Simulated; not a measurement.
# STM images of BF₃ on silicene, other site

Constant-current images of BF₃ on silicene, other site, simulated with PBE-D3(BJ), 6 × 6 k-points in the plane, at a sample bias of −1.2 V and +1.2 V. Heights count from the topmost atom.

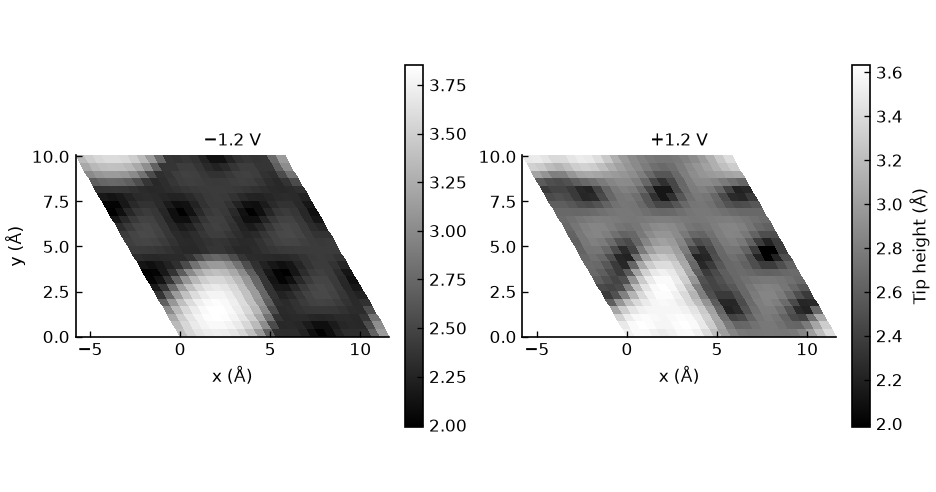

At −1.2 V, where electrons tunnel out of filled states of the sample, the tip stands highest over a B atom of the outermost layer, and its height varies by 1.86 Å. At +1.2 V, where electrons tunnel into empty states of the sample, the tip stands highest over an F atom of the outermost layer, and its height varies by 1.65 Å. The images rest on the density of states at the tip's centre (Tersoff–Hamann), without a real tip's shape or forces.

Measured cost: 5.5 min on 4 threads of Arm Neoverse N1, shared host (SCF and DOS, PBE-D3(BJ), Si18BF3, 22 atoms, k-mesh 6×6×1, cutoff 600 eV).
